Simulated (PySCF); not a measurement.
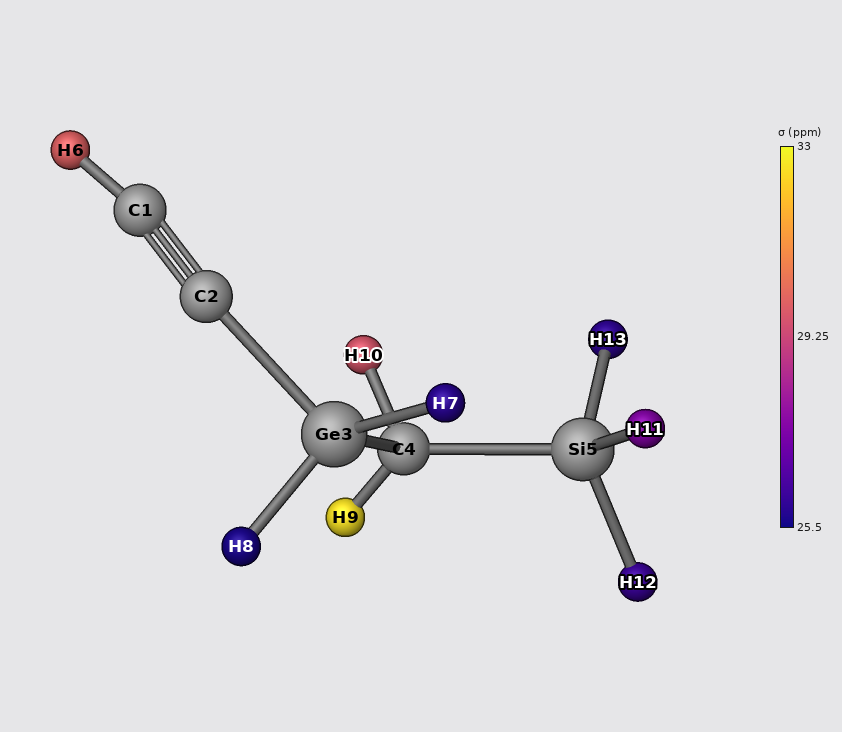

Atoms are coloured by their isotropic NMR shieldings (H only, the others grey). Geometry: a frame of a GFN2-xTB molecular-dynamics simulation, not a minimum. Level of theory: GIAO PBE0/pcSseg-1 NMR shielding, non-relativistic, gas phase (PySCF 2.14.0).

Q: Which H atom is the most shielded (lowest chemical shift)?

A: H9 (32.60 ppm).

Q: Which H atom is the least shielded (highest chemical shift)?

A: H8 (25.66 ppm).

Q: How wide is the range of H shifts?

A: 6.94 ppm.

List the isotropic NMR shieldings of the H atoms.

| atom | σ (ppm) |
| --- | --- |
| H6 | 29.94 |
| H7 | 25.86 |
| H8 | 25.66 |
| H9 | 32.60 |
| H10 | 29.68 |
| H11 | 27.52 |
| H12 | 26.15 |
| H13 | 25.94 |

Cost: the PBE0/pcSseg-1 NMR shielding run behind this (13 atoms in its input) needed 47 s of wall time on one thread (processor not recorded).
